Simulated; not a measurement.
BSiH4: geometry relaxation

BSiH4, multiplicity 2, computed with BCCD(T)/6-31G*, UHF.

The geometry comes from this level: GFN2-xTB.

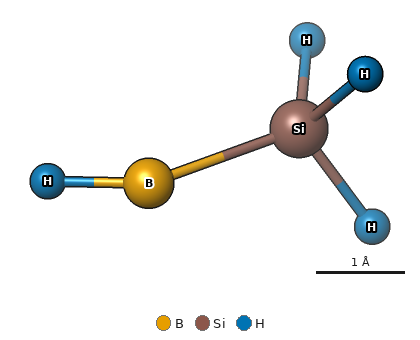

The structure as given in the input (ball-and-stick view, seen at a tilt). Bond lengths as drawn: B–H 1.16 Å, B–Si 1.91 Å and H–Si 1.48 Å.

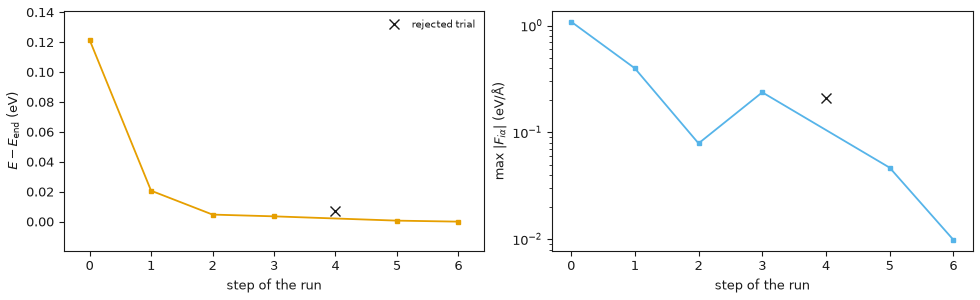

Progress of the relaxation, step by step (the first geometry is step 0 here and step 1 in the log).

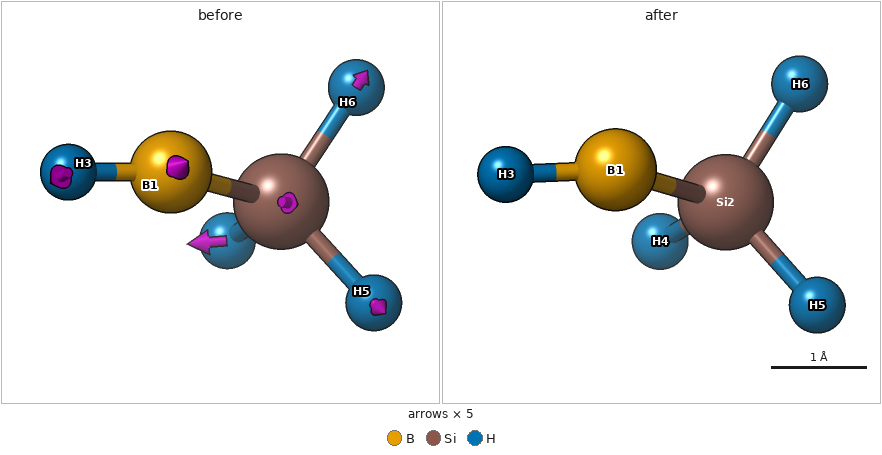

Before (left) and after (right) the relaxation, at one scale (ball-and-stick view, seen at a tilt). The pink arrows give the displacements, magnified 5 times. The atom that moves furthest after the best rigid fit is H4 (0.087 Å). By element the largest moves are H 0.087 Å, B 0.077 Å, Si 0.056 Å. Among the contacts that change: B1–Si2 1.908 → 1.994 Å, B1–H3 1.158 → 1.195 Å, Si2–H4 1.483 → 1.499 Å. Among the angles that change: Si2–B1–H3 148.3° → 139.2°, H4–Si2–H5 103.5° → 108.0°, B1–Si2–H5 111.1° → 107.5°. The energy falls by 0.122 eV in 6 geometry steps. The largest force component goes from 1.1 to 0.0099 eV/Å. The line search rejected the trial step at point 4 (counted from 0) and went back. (Atoms are counted from 1 in the order of the input.)

The input that produced these results follows, with the program's output.

### Input file
```yaml
crystal:
  periodic: [false, false, false]
  atoms:
    - {symbol: B, position_ang: [0.938510, -0.830080, 0.651420]}
    - {symbol: Si, position_ang: [-0.268720, 0.378400, -0.198310]}
    - {symbol: H, position_ang: [1.206890, -1.921260, 0.929580]}
    - {symbol: H, position_ang: [-1.511470, -0.138420, -0.820190]}
    - {symbol: H, position_ang: [0.392690, 1.102720, -1.300860]}
    - {symbol: H, position_ang: [-0.757900, 1.408630, 0.738360]}
basis:
  gaussian:
    orbitals: 6-31G_st_-spherical.json
    fitting:
      mean_field: def2-universal-jkfit
      correlation: aug-cc-pVTZ-rifit.json
magnetization:
  spin_polarized: true
  initial_magnetization: 1
output:
  orbitals: {seedname: orbitals}
relax:
  max_displacement: 0.1
correlation:
  method: bccd_t
  electrons: outside_noble_gas
hamiltonian:
  pseudopotentials:
    relativity: none
accuracy: low
```

Launched with:
```bash
dft run molecule.yaml --threads 1 --pin off --max-ram 2610MiB --events-out events.jsonl --progress --plain --runs-dir runs
```

### The program's output
```
The last accepted step is kept in runs//last_step.txt (removed where the run ends without a failure and the disk answers)
Functional definition: HF
  name "HF"
  exchange = exact_x
  correlation = 0
275 factors; integrals over basis functions are off by at most 7.8e-2 eV
437 factors; integrals over basis functions are off by at most 1.6e-1 eV
mean field evaluation 1: about -8592.6979 eV, gradient 9.5e0 eV
mean field evaluation 2: about -8593.7719 eV, gradient 3.2e0 eV
mean field evaluation 4: about -8593.9511 eV, gradient 3.9e-1 eV
mean field evaluation 8: about -8592.6978 eV, gradient 9.5e0 eV
mean field evaluation 16: about -8593.6307 eV, gradient 3.1e0 eV
mean field evaluation 32: about -8593.4233 eV, gradient 1.1e-1 eV
mean field -8593.95503155 eV, -315.8220222174 hartree, gradient 2.6e-6 eV, S^2 0.757356; 5 other end points of the search recorded, 0 dependent functions left out
determinant -8593.95503155 eV, -315.8220222174 hartree, with singles and doubles -8598.48423810 eV, -315.9884674883 hartree
determinant -8593.42369477 eV, -315.8024959510 hartree, with singles and doubles -8597.99693352 eV, -315.9705593754 hartree
determinant -8593.95503155 eV, -315.8220222174 hartree, with singles and doubles -8598.48441625 eV, -315.9884740352 hartree
determinant -8593.42369477 eV, -315.8024959510 hartree, with singles and doubles -8597.99745641 eV, -315.9705785911 hartree
6 core orbitals not correlated: weight in the atoms' cores, before any rotation towards them, 1.000 or more for the frozen orbitals, at most 0.000 for the correlated occupied ones
reference -8593.95503155 eV, -315.8220222174 hartree; 6, 5 occupied and 28, 29 virtual orbitals, 437 factors
second order -3.54635348 eV of doubles, -0.00000000 eV of singles
cycle   1  -4.52531240 eV  change    4.1e-3 eV  update   4.8e-3
cycle   2  -4.52327177 eV  change    2.0e-3 eV  update   6.8e-4
cycle   3  -4.52312749 eV  change    1.4e-4 eV  update   3.0e-4
cycle   4  -4.52318054 eV  change   -5.3e-5 eV  update   9.6e-5
cycle   5  -4.52321142 eV  change   -3.1e-5 eV  update   4.0e-5
cycle   6  -4.52320353 eV  change    7.9e-6 eV  update   1.6e-5
cycle   7  -4.52320442 eV  change   -8.9e-7 eV  update   6.5e-6
cycle   8  -4.52320662 eV  change   -2.2e-6 eV  update   3.5e-6
cycle   9  -4.52320694 eV  change   -3.2e-7 eV  update   2.8e-6
cycle  10  -4.52320627 eV  change    6.7e-7 eV  update   2.5e-6
cycle  11  -4.52320600 eV  change    2.7e-7 eV  update   2.1e-6
cycle  12  -4.52320657 eV  change   -5.7e-7 eV  update   1.4e-6
cycle  13  -4.52320680 eV  change   -2.3e-7 eV  update   5.4e-7
cycle  14  -4.52320662 eV  change    1.7e-7 eV  update   1.9e-7
perturbative correction -0.11347955 eV, -0.0041702964 hartree
the calculation of the forces begins
relax step   1: F+E_penalty+E_count = -8598.59171772 eV  Δ(F+E_penalty+E_count) = +0.000e0 eV  max|allowed force component| = 1.088e0 eV/Å  Δτ_max = 0.0000 Å  (163 SCF iters, accepted)
these checks for a lower state are left out or cut short: starts, cluster_reference, orbital_swaps, neighbouring_geometries, increment
275 factors; integrals over basis functions are off by at most 8.2e-2 eV
437 factors; integrals over basis functions are off by at most 1.6e-1 eV
mean field -8594.04772490 eV, -315.8254286354 hartree, gradient 2.3e-6 eV, S^2 0.756916; 0 other end points of the search recorded, 0 dependent functions left out
[... from here on the field's lines of each further geometry are left out, up to the last ...]
relax step   2: F+E_penalty+E_count = -8598.69259397 eV  Δ(F+E_penalty+E_count) = -1.009e-1 eV  max|allowed force component| = 3.981e-1 eV/Å  Δτ_max = 0.0708 Å  (37 SCF iters, accepted)
relax step   3: F+E_penalty+E_count = -8598.70857113 eV  Δ(F+E_penalty+E_count) = -1.598e-2 eV  max|allowed force component| = 7.893e-2 eV/Å  Δτ_max = 0.0371 Å  (32 SCF iters, accepted)
relax step   4: F+E_penalty+E_count = -8598.70974744 eV  Δ(F+E_penalty+E_count) = -1.176e-3 eV  max|allowed force component| = 2.372e-1 eV/Å  Δτ_max = 0.1000 Å  (36 SCF iters, accepted)
relax step   5: F+E_penalty+E_count = -8598.70625257 eV  Δ(F+E_penalty+E_count) = +3.495e-3 eV  max|allowed force component| = 2.076e-1 eV/Å  Δτ_max = 0.0365 Å  (39 SCF iters, rejected (line search))
relax step   6: F+E_penalty+E_count = -8598.71261840 eV  Δ(F+E_penalty+E_count) = -2.871e-3 eV  max|allowed force component| = 4.673e-2 eV/Å  Δτ_max = 0.0178 Å  (32 SCF iters, accepted)
6 core orbitals not correlated: weight in the atoms' cores, before any rotation towards them, 1.000 or more for the frozen orbitals, at most 0.000 for the correlated occupied ones
reference -8594.08432031 eV, -315.8267734919 hartree; 6, 5 occupied and 28, 29 virtual orbitals, 437 factors
second order -3.53184305 eV of doubles, -0.00000000 eV of singles
cycle   1  -4.23179691 eV  change   -7.0e-1 eV  update   6.7e-2
cycle   2  -4.50331985 eV  change   -2.7e-1 eV  update   2.6e-2
cycle   3  -4.51857253 eV  change   -1.5e-2 eV  update   8.5e-3
cycle   4  -4.51519323 eV  change    3.4e-3 eV  update   3.2e-3
cycle   5  -4.51457397 eV  change    6.2e-4 eV  update   1.4e-3
cycle   6  -4.51457479 eV  change   -8.2e-7 eV  update   4.4e-4
cycle   7  -4.51463576 eV  change   -6.1e-5 eV  update   1.9e-4
cycle   8  -4.51471848 eV  change   -8.3e-5 eV  update   7.7e-5
cycle   9  -4.51470141 eV  change    1.7e-5 eV  update   3.2e-5
cycle  10  -4.51469282 eV  change    8.6e-6 eV  update   1.3e-5
cycle  11  -4.51469244 eV  change    3.8e-7 eV  update   5.5e-6
cycle  12  -4.51469396 eV  change   -1.5e-6 eV  update   2.9e-6
cycle  13  -4.51469395 eV  change    5.7e-9 eV  update   2.2e-6
cycle  14  -4.51469259 eV  change    1.4e-6 eV  update   1.8e-6
cycle  15  -4.51469199 eV  change    6.0e-7 eV  update   1.5e-6
cycle  16  -4.51469268 eV  change   -6.9e-7 eV  update   9.8e-7
cycle  17  -4.51469314 eV  change   -4.6e-7 eV  update   4.2e-7
cycle  18  -4.51469312 eV  change    2.6e-8 eV  update   1.9e-7
perturbative correction -0.11427317 eV, -0.0041994617 hartree
the calculation of the forces begins
relax step   7: F+E_penalty+E_count = -8598.71328660 eV  Δ(F+E_penalty+E_count) = -6.682e-4 eV  max|allowed force component| = 9.869e-3 eV/Å  Δτ_max = 0.0235 Å  (30 SCF iters, accepted)
275 factors; integrals over basis functions are off by at most 8.2e-2 eV
437 factors; integrals over basis functions are off by at most 1.6e-1 eV
mean field evaluation 96: about -8594.0838 eV, gradient 1.4e-1 eV
mean field evaluation 128: about -8593.2741 eV, gradient 4.6e-1 eV
mean field -8594.08432031 eV, -315.8267734919 hartree, gradient 2.5e-6 eV, S^2 0.756099; 6 other end points of the search recorded, 0 dependent functions left out
determinant -8594.08432031 eV, -315.8267734919 hartree, with singles and doubles -8598.60438286 eV, -315.9928827268 hartree
determinant -8593.28283750 eV, -315.7973195419 hartree, with singles and doubles -8597.87500578 eV, -315.9660786134 hartree
6 core orbitals not correlated: weight in the atoms' cores, before any rotation towards them, 1.000 or more for the frozen orbitals, at most 0.000 for the correlated occupied ones
reference -8594.08432031 eV, -315.8267734919 hartree; 6, 5 occupied and 28, 29 virtual orbitals, 437 factors
second order -3.53184305 eV of doubles, -0.00000000 eV of singles
cycle   1  -4.51652981 eV  change    3.5e-3 eV  update   4.4e-3
cycle   2  -4.51468858 eV  change    1.8e-3 eV  update   7.0e-4
cycle   3  -4.51456135 eV  change    1.3e-4 eV  update   3.4e-4
cycle   4  -4.51464107 eV  change   -8.0e-5 eV  update   1.5e-4
cycle   5  -4.51469283 eV  change   -5.2e-5 eV  update   6.5e-5
cycle   6  -4.51468868 eV  change    4.1e-6 eV  update   2.5e-5
cycle   7  -4.51469137 eV  change   -2.7e-6 eV  update   1.0e-5
cycle   8  -4.51469454 eV  change   -3.2e-6 eV  update   4.3e-6
cycle   9  -4.51469376 eV  change    7.8e-7 eV  update   2.5e-6
cycle  10  -4.51469272 eV  change    1.0e-6 eV  update   1.8e-6
cycle  11  -4.51469256 eV  change    1.6e-7 eV  update   1.5e-6
cycle  12  -4.51469315 eV  change   -5.8e-7 eV  update   1.2e-6
cycle  13  -4.51469324 eV  change   -9.7e-8 eV  update   6.6e-7
cycle  14  -4.51469306 eV  change    1.8e-7 eV  update   2.7e-7
perturbative correction -0.11427316 eV, -0.0041994612 hartree
the calculation of the forces begins
Total energy: -8598.71328653 eV, -315.9968848629 hartree
Atom 0 at     0.998280    -0.794013     0.683334 Å, force     0.002624    -0.005422     0.002176 eV/Å
Atom 1 at    -0.301918     0.417312    -0.221103 Å, force    -0.009869     0.006206    -0.005444 eV/Å
Atom 2 at     1.149584    -1.959272     0.898359 Å, force    -0.000067     0.002695    -0.001160 eV/Å
Atom 3 at    -1.520176    -0.224720    -0.812663 Å, force     0.005656     0.000758     0.003114 eV/Å
Atom 4 at     0.429703     1.121282    -1.320835 Å, force     0.000689    -0.002563     0.002024 eV/Å
Atom 5 at    -0.755473     1.439401     0.772908 Å, force     0.000967    -0.001674    -0.000710 eV/Å
Dipole moment:    -0.017347    -0.084260     0.000794 e Å
```

### Trajectory as extended XYZ (Å, eV, eV/Å), 7 frames, from step=1 to step=7
```
6
Properties=species:S:1:pos:R:3:forces:R:3 step=1 energy=-8598.59172
B     0.9385   -0.8301    0.6514    0.7168   0.1431   0.4017
Si   -0.2687    0.3784   -0.1983   -1.0877   0.7110  -0.6937
H     1.2069   -1.9213    0.9296    0.1462  -0.8650   0.1821
H    -1.5115   -0.1384   -0.8202   -0.2642  -0.3496  -0.1002
H     0.3927    1.1027   -1.3009    0.4382   0.1298  -0.2372
H    -0.7579    1.4086    0.7384    0.0507   0.2308   0.4472
6
Properties=species:S:1:pos:R:3:forces:R:3 step=2 energy=-8598.69259
B     0.9421   -0.8073    0.6496    0.3981  -0.0180   0.2376
Si   -0.3131    0.4036   -0.2259   -0.3386   0.2552  -0.2264
H     1.2020   -1.9259    0.9270   -0.0140  -0.2806   0.0223
H    -1.5467   -0.1988   -0.8317    0.0088   0.0447   0.0002
H     0.4484    1.1063   -1.3054   -0.0178  -0.0016  -0.0311
H    -0.7327    1.4221    0.7865   -0.0365   0.0003  -0.0026
6
Properties=species:S:1:pos:R:3:forces:R:3 step=3 energy=-8598.70857
B     0.9739   -0.8084    0.6685    0.0789   0.0222   0.0463
Si   -0.3154    0.4098   -0.2280   -0.0316   0.0279  -0.0247
H     1.2002   -1.9508    0.9284   -0.0648  -0.0138  -0.0368
H    -1.5508   -0.1868   -0.8352    0.0343  -0.0146   0.0206
H     0.4396    1.1094   -1.3170   -0.0233  -0.0071   0.0221
H    -0.7475    1.4267    0.7833    0.0065  -0.0146  -0.0275
6
Properties=species:S:1:pos:R:3:forces:R:3 step=4 energy=-8598.70975
B     1.0130   -0.7774    0.6900    0.0346  -0.2372   0.0428
Si   -0.2906    0.4162   -0.2155   -0.1452   0.1218  -0.0915
H     1.1136   -1.9569    0.8788    0.0586   0.0883   0.0246
H    -1.5043   -0.2452   -0.8012    0.0415   0.0108   0.0206
H     0.4255    1.1239   -1.3222    0.0128   0.0041  -0.0076
H    -0.7573    1.4394    0.7702   -0.0023   0.0122   0.0112
6
Properties=species:S:1:pos:R:3:forces:R:3 step=5 energy=-8598.70625 accepted=F
B     0.9906   -0.7904    0.6908    0.1028  -0.0621   0.0758
Si   -0.2937    0.4363   -0.2123    0.0659  -0.1749   0.0615
H     1.1239   -1.9684    0.8651   -0.0061   0.0842  -0.0175
H    -1.4783   -0.2605   -0.7807   -0.2076  -0.0072  -0.1116
H     0.4258    1.1226   -1.3201    0.0752   0.0685  -0.0978
H    -0.7683    1.4604    0.7573   -0.0301   0.0915   0.0896
6
Properties=species:S:1:pos:R:3:forces:R:3 step=6 energy=-8598.71262
B     1.0059   -0.7876    0.6874   -0.0086  -0.0467  -0.0002
Si   -0.2967    0.4203   -0.2185   -0.0136   0.0109  -0.0101
H     1.1293   -1.9599    0.8866    0.0268   0.0176   0.0126
H    -1.5079   -0.2398   -0.8037   -0.0049   0.0108  -0.0040
H     0.4274    1.1245   -1.3227    0.0025   0.0015  -0.0017
H    -0.7580    1.4426    0.7709   -0.0021   0.0059   0.0033
6
Properties=species:S:1:pos:R:3:forces:R:3 step=7 energy=-8598.71329
B     0.9983   -0.7940    0.6833    0.0026  -0.0054   0.0022
Si   -0.3019    0.4173   -0.2211   -0.0099   0.0062  -0.0054
H     1.1496   -1.9593    0.8984   -0.0001   0.0027  -0.0012
H    -1.5202   -0.2247   -0.8127    0.0057   0.0008   0.0031
H     0.4297    1.1213   -1.3208    0.0007  -0.0026   0.0020
H    -0.7555    1.4394    0.7729    0.0010  -0.0017  -0.0007
```

### Key numbers

| quantity | value |
| --- | --- |
| outcome | converged |
| total energy | −315.996885 hartree |
| SCF energy | −315.826773 hartree |
| MP2 energy | −315.956566 hartree |
| correlation energy | −0.170111 hartree |
| (T) correction | −0.004199 hartree |
| basis functions | 40 |
| largest force | 0.013 eV/Å |
| T1 diagnostic | 0.016 |
| ⟨S²⟩ | 0.756 |
| SCF solution under orbital rotations | stable |
| HOMO of the SCF reference (either spin) | −8.93 eV |
| LUMO of the SCF reference (either spin) | 1.33 eV |
| hardware | 1 thread of Arm Neoverse V2, 128 GiB of memory available, shared host |
| wall time | 28 s |
| peak memory | 0.18 GiB |

### Remarks

The input asks for low accuracy.
